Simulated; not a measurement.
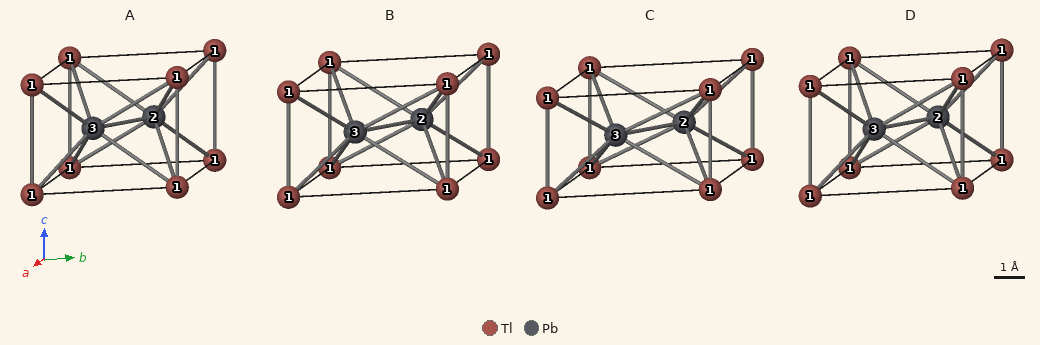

4 geometries from one relaxation of crystalline TlPb$_{2}$ (a generated structure, set up in P6/mmm) (coarse preliminary run), in shuffled order. A ball-and-stick model of the cell of the calculation, seen slightly off an axis.

Level of theory: DFT PBE, scalar-relativistic, plane waves, PAW. (plane-wave cutoff 420 eV; k-point mesh 6 × 6 × 4; occupations gaussian; smearing width 0.1 eV; no spin polarisation; cell and atoms relaxed; force threshold 0.04 eV/Å; at most 70 steps)

### Order the frames from highest to lowest energy.

A, D, B, C. They are steps 0, 1, 3, 5, at +198 meV per atom, +49.4 meV per atom, +7.9 meV per atom relative to the last. The atoms keep their places relative to the cell (all moves are under 0.005 Å). The drawn cell changes as follows: a = b 5.086 → 5.706 Å (+12.2 %), c 3.769 → 3.433 Å (−8.9 %); the volume changes by +14.6 %. Among the contacts that change: Pb2–Pb3 2.936 → 3.294 Å, Tl1–Tl1 3.769 → 3.433 Å, Pb2–Pb2 3.769 → 3.433 Å, Tl1–Pb2 3.489 → 3.715 Å. The space group stays P6/mmm (No. 191). The energy falls by 198 meV per atom in 4 accepted moves (5 points after the start). All forces vanish by symmetry, so only the cell relaxes. The pressure goes from 9.16 to −0.13 GPa. At 1 point the geometry stayed and the basis and grid were re-selected for the new cell (energy shift of 1.5 meV per atom at most each time). The run took 14 s on 1 thread of Arm Neoverse V2, with other jobs on the host, peak memory 0.37 GiB.

Limits of the set-up: the k-point mesh is coarse for a cell with partly filled bands.
